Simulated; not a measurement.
# What a defect does to tunnelling through Ag/AlN/Ag, part 3 of 6

Aim: how do point defects in the barrier change the conductance of Ag/AlN/Ag? Both electrodes are Ag fcc(001) sqrt2 x sqrt2; the barrier is AlN rock salt(001) sqrt2 x sqrt2 (non-polar). In the first transport cell, after relaxation, the nearest pair of electrode and barrier is Ag–N at 2.57 Å, along the normal, at the lower face and Ag–N at 2.57 Å, along the normal, at the upper one. The defect repeats every 4.2 Å in its plane, so the defects form a dense ordered sheet. All share a net of side 4.15 Å, which strains the lower electrode by +0.0 % and the barrier by +2.0 %, against typed lattice constants near PBE's. The first steps treat the bulk electrodes alone.

PBE DFT, plane waves, PAW files (the session's first sound run).

So far. Step 3 (Relaxation, 32 atoms, spin none, start network): The largest force component on a free atom ends at 0.0012 eV/Å. The work functions of the outer faces are 4.13 and 4.13 eV.

### 4. The open system: T(E), 48 atoms, inserted clean, spin none

This step: PBE DFT, plane waves, PAW files; ballistic transmission by layer matching between semi-infinite leads.

System of this step: Ag/AlN/Ag. The cell holds 48 atoms: 32 Ag, 8 N and 8 Al. Its edges and angles: a = 4.150 Å, b = 4.150 Å, c = 54.130 Å, α = 90.0°, β = 90.0°, γ = 90.0°. Regions: left electrode, 16 atoms (16 Ag); barrier, 16 atoms (8 N and 8 Al); right electrode, 16 atoms (16 Ag). Vacuum lies along c.

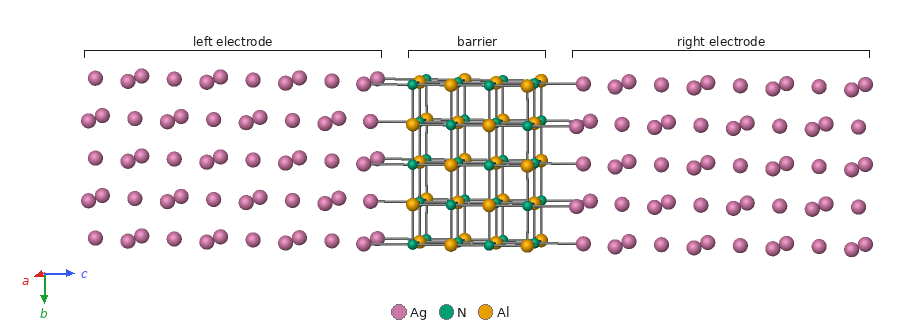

The cell of this step (silver pink, nitrogen teal, aluminium orange). 1×2×1 cells are drawn. Some periodic images of atoms are drawn too.

The relaxed core is set between ideal electrode layers (this cell holds 4 atomic planes between the electrodes; where that differs from the relaxed slab, whole periods were copied in or cut out without a new relaxation), which the solver continues as semi-infinite leads. A wide energy window on a coarse mesh (8×8) shows where the Fermi level lies against the barrier's bands; the projected density of states shows how far the metals' states reach in.

File input.yaml:

```yaml
crystal:
  lattice:
    - [4.15, 0.0, 0.0]
    - [0.0, 4.15, 0.0]
    - [0.0, 0.0, 54.1300951024]
  atoms:
    - { symbol: Ag, position: [0.5, 0.0, 0.1293180806] }
    - { symbol: Ag, position: [0.0, 0.5, 0.1293180806] }
    - { symbol: Ag, position: [0.0, 0.0, 0.1676088978] }
    - { symbol: Ag, position: [0.5, 0.5, 0.1676088978] }
    - { symbol: Ag, position: [0.5, 0.0, 0.2058997151] }
    - { symbol: Ag, position: [0.0, 0.5, 0.2058997151] }
    - { symbol: Ag, position: [0.0, 0.0, 0.2441905323] }
    - { symbol: Ag, position: [0.5, 0.5, 0.2441905323] }
    - { symbol: Ag, position: [0.5, 0.0, 0.2824813496] }
    - { symbol: Ag, position: [0.0, 0.5, 0.2824813496] }
    - { symbol: Ag, position: [0.0, 0.0, 0.3207721668] }
    - { symbol: Ag, position: [0.5, 0.5, 0.3207721668] }
    - { symbol: Ag, position: [0.5, 0.0, 0.3590629841] }
    - { symbol: Ag, position: [0.0, 0.5, 0.3590629841] }
    - { symbol: Ag, position: [0.0, 0.0, 0.3966064447] }
    - { symbol: Ag, position: [0.5, 0.5, 0.3966064447] }
    - { symbol: "N", position: [0.0, 0.0, 0.4441088598] }
    - { symbol: "N", position: [0.5, 0.5, 0.4441088598] }
    - { symbol: Al, position: [0.5, 0.0, 0.4443300751] }
    - { symbol: Al, position: [0.0, 0.5, 0.4443300751] }
    - { symbol: "N", position: [0.5, 0.0, 0.48146297] }
    - { symbol: "N", position: [0.0, 0.5, 0.48146297] }
    - { symbol: Al, position: [0.0, 0.0, 0.4814576112] }
    - { symbol: Al, position: [0.5, 0.5, 0.4814576112] }
    - { symbol: "N", position: [0.0, 0.0, 0.5185370268] }
    - { symbol: "N", position: [0.5, 0.5, 0.5185370268] }
    - { symbol: Al, position: [0.5, 0.0, 0.5185423856] }
    - { symbol: Al, position: [0.0, 0.5, 0.5185423856] }
    - { symbol: "N", position: [0.5, 0.0, 0.555891127] }
    - { symbol: "N", position: [0.0, 0.5, 0.555891127] }
    - { symbol: Al, position: [0.0, 0.0, 0.5556699308] }
    - { symbol: Al, position: [0.5, 0.5, 0.5556699308] }
    - { symbol: Ag, position: [0.5, 0.0, 0.6033935542] }
    - { symbol: Ag, position: [0.0, 0.5, 0.6033935542] }
    - { symbol: Ag, position: [0.0, 0.0, 0.6409370159] }
    - { symbol: Ag, position: [0.5, 0.5, 0.6409370159] }
    - { symbol: Ag, position: [0.5, 0.0, 0.6792278332] }
    - { symbol: Ag, position: [0.0, 0.5, 0.6792278332] }
    - { symbol: Ag, position: [0.0, 0.0, 0.7175186504] }
    - { symbol: Ag, position: [0.5, 0.5, 0.7175186504] }
    - { symbol: Ag, position: [0.5, 0.0, 0.7558094677] }
    - { symbol: Ag, position: [0.0, 0.5, 0.7558094677] }
    - { symbol: Ag, position: [0.0, 0.0, 0.7941002849] }
    - { symbol: Ag, position: [0.5, 0.5, 0.7941002849] }
    - { symbol: Ag, position: [0.5, 0.0, 0.8323911022] }
    - { symbol: Ag, position: [0.0, 0.5, 0.8323911022] }
    - { symbol: Ag, position: [0.0, 0.0, 0.8706819194] }
    - { symbol: Ag, position: [0.5, 0.5, 0.8706819194] }
kpoints:
  mp_grid: { grid: [8, 8, 1] }
scf:
  occupations: { method: fermi_dirac, width: 0.1 }
  max_iter: 150
hamiltonian:
  xc: pbe
output:
  transmission:
    kmesh: [8, 8]
    e_range: [-2.1, 2.1]
    de: 0.07
    leads: [[6, 8], [40, 42]]
  dos: { projected: true, e_range: [-6, 5], de: 0.05 }
  write_potential: true
  write_density: true
  volumetric_format: npy
```

The run is started by

```
$ dft run input.yaml --threads 8 --pin off --max-ram 40960MiB --backend cuda --events-out ev --progress --plain --runs-dir out
```

Numbers of over 12 decimals in the logs are rounded to 6 here.

The log of the run:

```text
[...]
Crystal: 48 atoms, lattice volume = 932.256 Å³
Basis set: ecut = 420 eV, 18093 PW (Γ)
Bands: 404, of which v1, the nominal top of the filled ones, is band 336 counted from 1 (335 counted from 0)
Symmetry: 32 space group operations
[...]
k-points: 15 of 64
[...]
SCF iter   1: F=—  HF=-250283.249709 eV  |F-HF|=—  |Δ(HF+E_count)|=         —  Δρ=2.47e-3  dr2=1.67e0  ethr=1.77e-3  ⟨swp⟩=6.3  Hψ=23784  notcnv=0  defer=239
[...]
SCF iter   9: F=-250283.214098 eV  HF=-250283.214098 eV  |F-HF|=5.01e-9  |Δ(HF+E_count)|=   1.02e-8  Δρ=1.13e-6  dr2=1.83e-8  ethr=1.49e-11  ⟨swp⟩=13.0  Hψ=25398  notcnv=0
SCF 1 converged in 9 iterations: F = -250283.214098 eV  dr2 = 1.83e-8
[...]
transmission: 261 of 570 steps passed
transmission: 308 of 570 steps passed
transmission: 437 of 570 steps passed
transmission: 570 of 570 steps passed
[...]
SCF converged after 9 iterations
[...]
--- Transmission ---
  basis      : 145 plane waves across, 38 finite elements along
  points     : 15, standing for a mesh of 8 x 8
  on the GPU : 15 of these points
  energies   : 61 from -2.100000 to 2.100000 eV about the Fermi level, 0.070000 eV apart; the leads are filled to 0.000000 eV, and channels, transmission and decay are at 0.000000 eV
  crystal 0  : Ag2, at the sites [6, 8], period 2.0727 Å, over 14.51 Å; its Hamiltonian steps by up to 16.3 meV
    offset         : up to 0.0000 Å between an atom of the period and one for which it stands
    channels       : 1.828125e0 a spin
    conductance    : none, the energies end too early or step too widely for 300 K: set another output.transmission.e_range or a lower de, or, where they end at an eighth of basis.ecutwfc, a higher one
    slowest decay  : 0.2705 /Å at (0.5000, 0.5000)
[...]
channels       : 1.828125e0 a spin
[...]
slowest decay  : 0.2716 /Å at (0.5000, 0.5000)
  junction   : crystal 0 to crystal 1, 13.56 to 39.18 Å
    transmission   : 3.767554e-3 a spin
[...]
```

It took 22 s on 1 × NVIDIA GB200 with 8 threads of Arm Neoverse V2, shared host; peak memory 4.5 GiB; 2.3 min of CPU time.

This step gave:

```
free energy                                         : -250283.2141 eV
Fermi energy                                        : 10.91 eV
level to which the leads are filled                 : 0 eV from the Fermi level
transmission at the Fermi level (a spin, zone mean) : 0.003768
channels of the lower lead                          : 1.828
channels of the upper lead                          : 1.828
potential step in the lower lead                    : 16.3 meV
potential step in the upper lead                    : 12.6 meV
```

One spin. Transmission, zone mean against energy, zero at the Fermi level:

```
energy (eV)  transmission, zone mean
     -2.030                   0.0455
     -1.820                   0.0157
     -1.610                   0.0126
     -1.400                  0.00873
     -1.190                  0.00646
     -0.980                  0.00514
     -0.770                  0.00433
     -0.630                  0.00400
     -0.420                  0.00382
     -0.210                  0.00364
      0.000                  0.00377
      0.210                  0.00418
      0.420                  0.00505
      0.630                  0.00697
      0.770                  0.00823
      0.980                   0.0152
      1.190                   0.0544
      1.400                   0.0995
      1.610                   0.0401
      1.820                   0.0572
      2.030                   0.0408
```

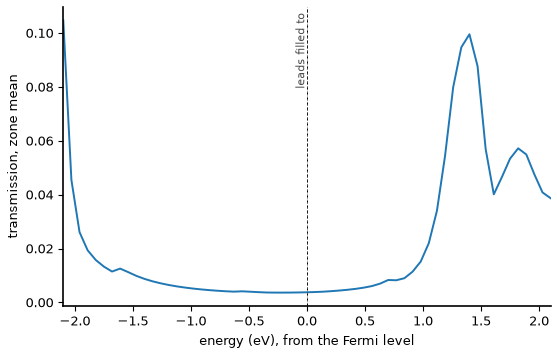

Transmission, zone mean against energy.

One spin. Open channels, zone mean, lower lead = upper lead against energy, zero at the Fermi level:

```csv
energy (eV),"open channels, zone mean, lower lead = upper lead"
-2.030,1.27
-1.820,1.27
-1.610,1.39
-1.400,1.39
-1.190,1.52
-0.980,1.58
-0.770,1.58
-0.630,1.70
-0.420,1.89
-0.210,1.83
0.000,1.83
0.210,1.95
0.420,1.95
0.630,1.89
0.770,2.02
0.980,1.77
1.190,2.02
1.400,2.02
1.610,2.03
1.820,1.78
2.030,1.97
```

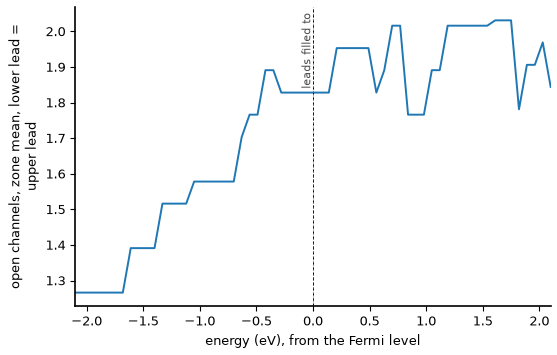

Open channels, zone mean, lower lead = upper lead against energy.

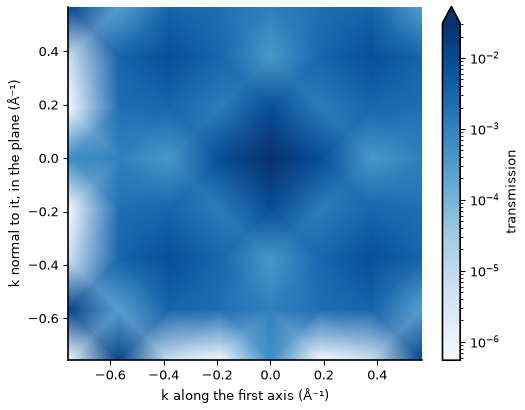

Transmission over k1 and k2. At 0.0000 eV from the Fermi level; zeros and values more than six decades under the largest are shown at that floor.

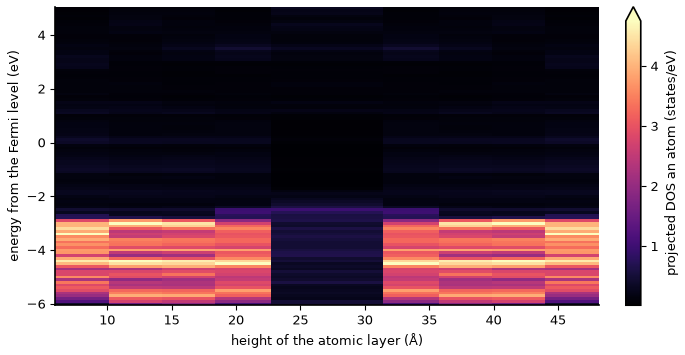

Projected DOS an atom over height of the atomic layer and energy from the Fermi level. Layers: Ag2 Ag2 Ag2 Ag2 Ag2 Ag2 Ag2 Ag2 Al2N2 Al2N2 Al2N2 Al2N2 Ag2 Ag2 Ag2 Ag2 Ag2 Ag2 Ag2 Ag2; projections on atoms miss part of the total, and the computed bands can run out at the top of the range; a column is the mean of 2 neighbouring layers, the last of those left over.

At the Fermi level the transmission is 0.0038, as a zone mean for one spin on this coarse mesh. At the Fermi level the layers of this cell's barrier hold from 0.023 to 0.12 states an eV and atom. In the worse lead the potential repeats within 16 meV, which the program lets pass.

### 5. Conductance on a fine mesh, 48 atoms, inserted clean, spin none

The conductance needs T(E) within ten thermal energies of the Fermi level, on steps under 1.5 kT, and a finer mesh (14×14), since the current can rest on few wavevectors.

input.yaml: that of step 4 with these lines changed.

```diff
@@ -63,9 +63,5 @@
   transmission:
-    kmesh: [8, 8]
-    e_range: [-2.1, 2.1]
-    de: 0.07
+    kmesh: [14, 14]
+    e_range: [-0.26, 0.27]
+    de: 0.0375
     leads: [[6, 8], [40, 42]]
-  dos: { projected: true, e_range: [-6, 5], de: 0.05 }
-  write_potential: true
-  write_density: true
-  volumetric_format: npy
```

The log of the run:

```text
[...]
Crystal: 48 atoms, lattice volume = 932.256 Å³
Basis set: ecut = 420 eV, 18093 PW (Γ)
Bands: 404, of which v1, the nominal top of the filled ones, is band 336 counted from 1 (335 counted from 0)
Symmetry: 32 space group operations
[...]
k-points: 15 of 64
[...]
SCF iter   1: F=—  HF=-250283.249709 eV  |F-HF|=—  |Δ(HF+E_count)|=         —  Δρ=2.47e-3  dr2=1.67e0  ethr=1.77e-3  ⟨swp⟩=6.3  Hψ=23784  notcnv=0  defer=239
[...]
SCF iter   9: F=-250283.214098 eV  HF=-250283.214098 eV  |F-HF|=5.01e-9  |Δ(HF+E_count)|=   1.02e-8  Δρ=1.13e-6  dr2=1.83e-8  ethr=1.49e-11  ⟨swp⟩=13.0  Hψ=25398  notcnv=0
SCF 1 converged in 9 iterations: F = -250283.214098 eV  dr2 = 1.83e-8
[...]
transmission: 226 of 1368 steps passed
transmission: 494 of 1368 steps passed
[...]
transmission: 1368 of 1368 steps passed
SCF converged after 9 iterations
Free energy (F): -250283.214098 eV
[...]
Internal energy: -250282.853519 eV  (E = F + TS)
E sigma→0 (E₀):  -250283.033808 eV
Entropy (-TS):   -0.360579 eV (-7.512 meV/atom)
Fermi energy:    10.908633 eV
[...]
--- Transmission ---
  basis      : 145 plane waves across, 38 finite elements along
  points     : 36, standing for a mesh of 14 x 14
  on the GPU : 36 of these points
  filling    : by the input's occupations and mesh, since the crystals that have channels conduct as metals do. If one of these is a semiconductor, that mesh has misplaced its level
[...]
filled         : 8.4 meV over the level at which it is neutral
    channels       : 1.862245e0 a spin
    conductance    : 8.4031e14 S/m² at 300 K; may be off by some 0.0 % by where its bands' edges are placed, 5.8 % from the k-mesh, 0.0 % from the distance to neutral
    slowest decay  : 0.2710 /Å at (0.5000, 0.5000)
[...]
filled         : 10.8 meV over the level at which it is neutral
    channels       : 1.862245e0 a spin
[...]
slowest decay  : 0.2721 /Å at (0.5000, 0.5000)
  junction   : crystal 0 to crystal 1, 13.56 to 39.18 Å
    transmission   : 4.294000e-3 a spin
    conductance    : 1.9411e12 S/m² at 300 K (1.7061e12 on every other point, 1.9458e12 on every other energy)
    error estimate : 0.2 % from the energy spacing and 0.0 % from band edges of the leads and from resonances (wavevectors taken as independent; lower de), 36.1 % from the k-mesh, 3.1 % from the steps of its leads' Hamiltonians or their offsets (lay more layers), 0.7 % from the distance to neutral
    resistance     : 5.1398e-1 Ω µm² beyond half of each lead's own
```

Wall time 19 s (1 × NVIDIA GB200 with 8 threads); peak memory 1.9 GiB.

This step gave:

```
transmission at the Fermi level (a spin, zone mean) : 0.004294
channels of the lower lead                          : 1.862
channels of the upper lead                          : 1.862
ballistic conductance of the lower lead             : 8.40e14 S/m²
ballistic conductance of the upper lead             : 8.40e14 S/m²
junction conductance                                : 1.94e12 S/m²
error estimates by source, in the log's order       : 0.2, 0, 36.1, 3.1, 0.7 %
resistance-area product beyond the leads            : 0.5140 Ω um²
```

One spin. Transmission, zone mean against energy, zero at the Fermi level:

```csv
energy (eV),"transmission, zone mean"
-0.260,0.00402
-0.223,0.00402
-0.185,0.00404
-0.147,0.00406
-0.110,0.00409
-0.072,0.00413
-0.035,0.0042
0.003,0.00429
0.040,0.00443
0.077,0.00476
0.115,0.00461
0.152,0.00439
0.190,0.00415
0.228,0.00402
0.265,0.00410
```

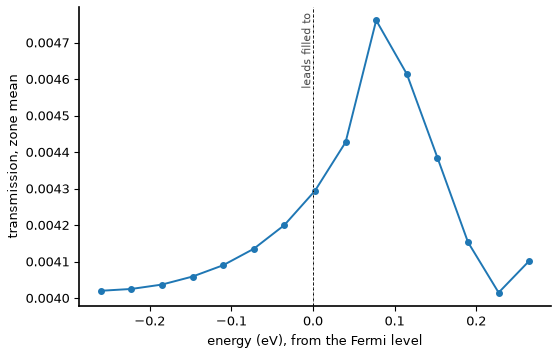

Transmission, zone mean, plotted against energy.

One spin. The open channels, zone mean by energy, zero at the Fermi level:

```
energy (eV)  lower lead  upper lead
     -0.260        1.82        1.82
     -0.223        1.82        1.82
     -0.185        1.82        1.82
     -0.147        1.82        1.82
     -0.110        1.82        1.82
     -0.072        1.86        1.86
     -0.035        1.90        1.90
      0.003        1.86        1.86
      0.040        1.86        1.86
      0.077        1.86        1.86
      0.115        1.90        1.90
      0.152        1.90        1.90
      0.190        1.90        1.90
      0.228        1.90        1.82
      0.265        1.86        1.86
```

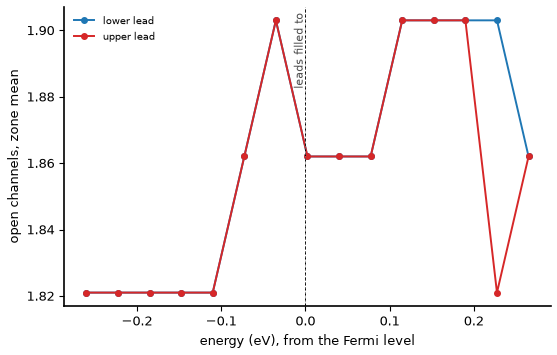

Open channels, zone mean against energy.

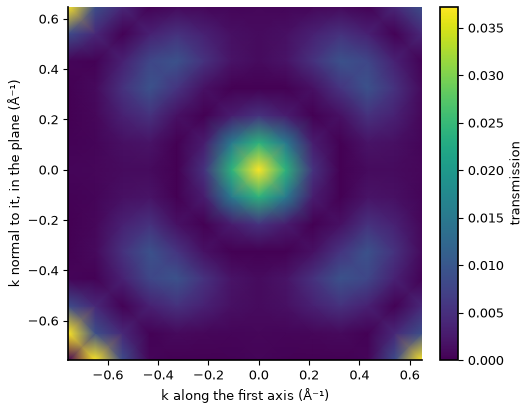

Transmission over k1 and k2. At 0.0025 eV from the Fermi level.

G = 1.9e12 S/m² (1/G = 0.515 Ω µm²). The largest error estimate is 36 %, from the mesh across the current. In the worse lead the potential repeats within 16 meV, which the program lets pass. By hand, Landauer's formula with T at one energy: G = (e²/h) ΣT / A = 3.874e-5 S × 0.00859 / 17.22 Å² = 1.9e12 S/m², with T summed over both spins. The printed value averages T over the Fermi window and is 1.0 times this.

(Continued in part 4 of 6.)

[Logs are printed without paths, hosts, clocks, repeated set-up lines and the standing remarks that a program may print on its own settings, such as how far it seeks lower states.]

[Hosts, paths, dates, database ids (printed as entryN), source tags and the programs' standing remarks are cut or masked in the printed files.]
